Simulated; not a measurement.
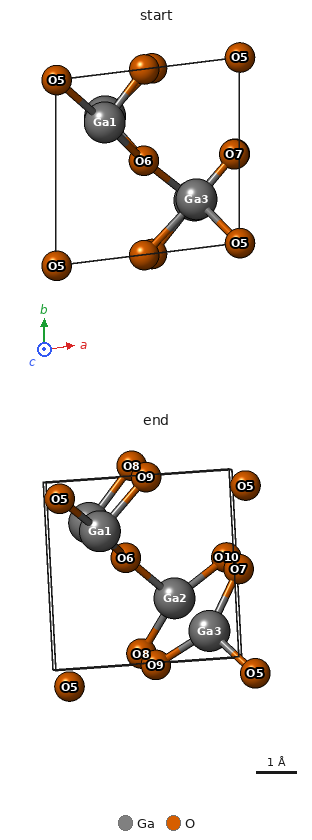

The structure of solid Ga2O3 (a generated structure, set up in P1) (coarse preliminary run) before (top) and after (bottom) a relaxation, at one scale.

The picture is a ball-and-stick view of the cell of the calculation, reduced to other axes, seen along the c axis. Lengths and directions refer to the drawn axes.

These are results of DFT PBE, scalar-relativistic, plane waves, PAW, not measurements. Settings: plane-wave cutoff 420 eV; k-point mesh 6 × 6 × 4; occupations gaussian; smearing width 0.2 eV; no spin polarisation; cell and atoms relaxed; force threshold 0.025 eV/Å; at most 60 steps.

Question: Summarise the run.

Answer: The run was cut off at its time limit before the relaxation converged, so the last structure is only a point on the way. The atom that moves furthest relative to the cell is a Ga atom (0.72 Å along [2 −3 1]). By element the largest moves are Ga 0.72 Å, O 0.58 Å. The volume changes by +9.0 %, with a 4.730 → 4.772 Å (+0.9 %), b 4.756 → 4.816 Å (+1.3 %), c 6.112 → 6.477 Å (+6.0 %), α 89.7° → 89.3°, β 89.9° → 91.2°, γ 83.0° → 88.9°. Among the contacts that change: Ga–O 2.333 → 1.982 Å, Ga–O 2.062 → 1.748 Å, Ga–O 1.525 → 1.816 Å, Ga–O 1.977 → 1.710 Å. Among the angles between lasting bonds that change: O–Ga–O 167.3° → 138.1°, O–Ga–O 162.7° → 133.9°, Ga–O–Ga 88.4° → 111.2°. The space group stays P1 (No. 1). The energy falls by 488 meV per atom in 4 geometry steps. Largest force component: 12 eV/Å at the start, 2.6 eV/Å at the end. Pressure: 5.53 GPa at the start and −0.06 GPa at the end.

Timing: the PBE cell relaxation behind this (10 atoms in its input) was stopped at its time limit after 9.5 min of wall time on one thread of Intel Xeon Platinum 8259CL (Skylake/Cascade Lake), with a peak memory of 0.69 GiB. Command: `dft run input.yaml --threads 1 --pin off --max-ram 2560MiB --backend cpu --events-out ev --progress --plain --runs-dir out`. The host was shared, so the time is rough. The program was a development build.
